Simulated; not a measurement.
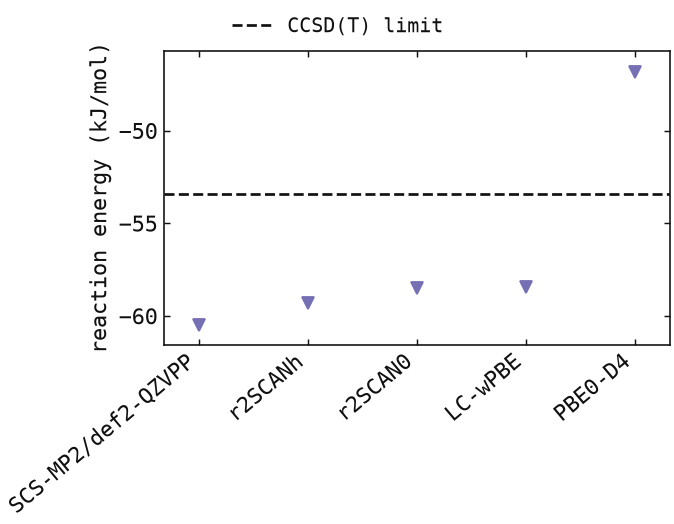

Electronic reaction energy of CH₇AsOSi (OC[SiH2][AsH2]) + H₂O (O) → CH₆O₂Si (OC[SiH2]O) + AsH₃ ([AsH3]) (SMILES in brackets) at several levels (functionals in def2-TZVPP unless a basis is named), isolated molecules at PBE0-D4 triple-zeta geometries, minima by their frequencies, no zero-point or thermal terms. The line is frozen-core CCSD(T) at the basis limit (MP2 extrapolated from triple and quadruple zeta, plus CCSD(T) less MP2 in a smaller set). No dispersion term is added to r2SCANh, r2SCAN0 and LC-wPBE. The distance of SCS-MP2/def2-QZVPP to the limit includes basis error. The limit lies 4.1 kJ/mol from CCSD(T)/def2-TZVPP, so the line itself is uncertain by a part of that.

What range do the values span, the line included?

From −60.5 kJ/mol (SCS-MP2/def2-QZVPP) to −46.8 kJ/mol (PBE0-D4).

Which level comes closest to the line (CCSD(T) limit), and which misses most?

Closest LC-wPBE (−58.5 kJ/mol) and r2SCAN0 (−58.5 kJ/mol), against −53.4 kJ/mol; farthest SCS-MP2/def2-QZVPP (−60.5 kJ/mol).

Known limits of this run: no scalar relativity up to krypton; outer-core shells are correlated without core-valence functions, which makes the correlated values less sure; one conformer of each flexible molecule.
